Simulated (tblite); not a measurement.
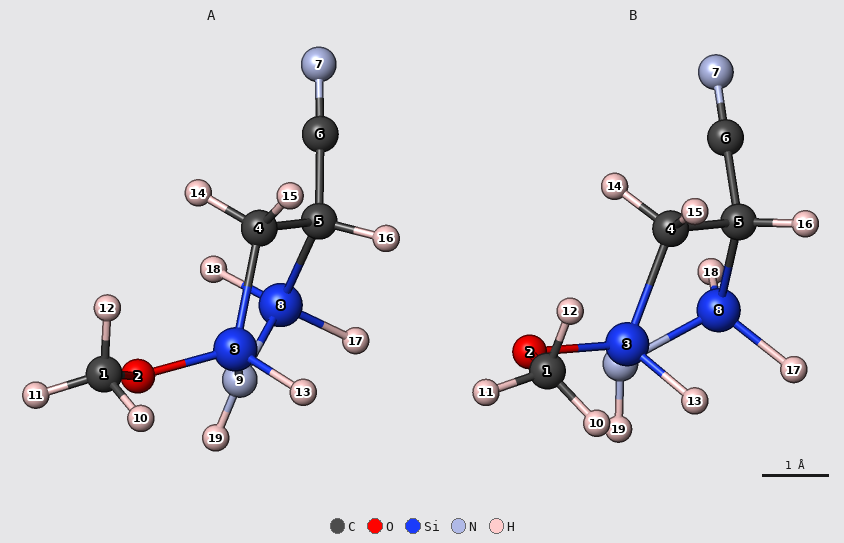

Two geometries of C4H10N2OSi2, drawn at one scale. One is the start of a relaxation, the other its converged end. The picture is a ball-and-stick view, seen from a free direction.

Level of theory: GFN2-xTB geometry optimisation, gas phase in tblite. 

Which one is relaxed?

Structure A is the relaxed one. Over 108 geometry steps the energy falls by 21.3 kcal/mol. The largest move after the best rigid fit is that of H18, 1.18 Å. By element the largest moves are H 1.18 Å, N 0.78 Å, O 0.59 Å, Si 0.55 Å, C 0.34 Å. Among the contacts that change: O2–Si3 1.698 → 1.618 Å, C5–Si8 1.849 → 1.922 Å, Si8–N9 1.790 → 1.723 Å, C5–C6 1.476 → 1.425 Å. Bond angles that change, for instance: C1–O2–Si3 107.6° → 128.0°, Si3–N9–Si8 100.1° → 117.9°, C5–Si8–N9 105.4° → 95.8°. Among other motions, torsion angles change about C5–Si8 by about 40°, C4–C5 by about 20°. The run took 1.9 s on 1 thread of Arm Neoverse N1, with other jobs on the host.
